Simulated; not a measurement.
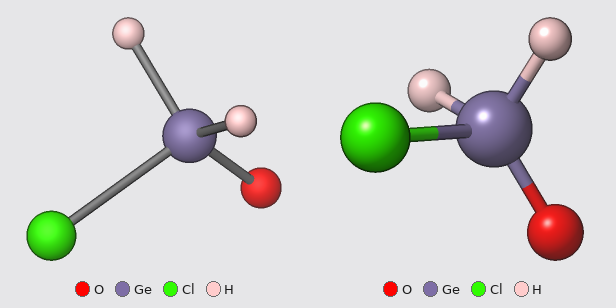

Both panels show the same species.

The species has charge −1 and is a spin singlet. Computed geometry: PBE0-D4/def2-TZVPD optimisation. No frequency run is at hand to confirm it as a minimum.

Description:

Formula ClGeH2O(-). Its SMILES string is `[O-][GeH2][Cl]`. This geometry has Cs symmetry. Coordination: 1 Ge tetrahedral.

Time and hardware: the PBE0-D4/def2-TZVPD relaxation behind this (5 atoms in its input) took 18 s of wall time on 2 threads of Arm Neoverse V2. The host was shared with other jobs. The program was a development build.
